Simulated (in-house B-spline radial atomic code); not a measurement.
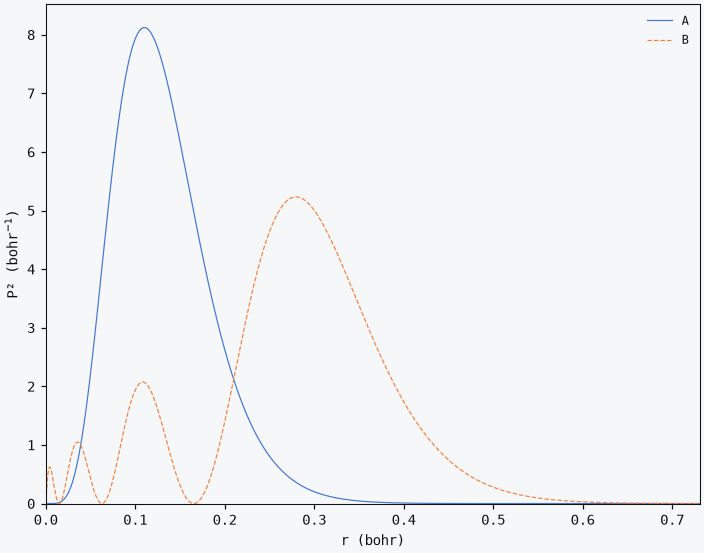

System: Np⁶³⁺ (Z = 93, 30 electrons), configuration [Ar] 3d10 4s2. Theory: scalar-relativistic (spin-free one-electron X2C) Hartree-Fock (fractional occupations), spin-polarised, spherical fractional occupations, Fermi nucleus, basis-set limit (computed with an in-house B-spline radial code). Radial functions and radii carry no picture-change correction.

The plot shows the radial probability densities P² of 3d and 4s.

Which curve belongs to which orbital?

A is 3d; B is 4s. 3d: outer maximum at 0.110 bohr, ⟨r⟩ = 0.132 bohr, 0 nodes, eigenvalue −7487 eV; 4s: outer maximum at 0.280 bohr, ⟨r⟩ = 0.281 bohr, 3 nodes, eigenvalue −4665 eV.

Run time: the calculation behind this took 0.33 s (wall time) on one thread (processor not recorded).
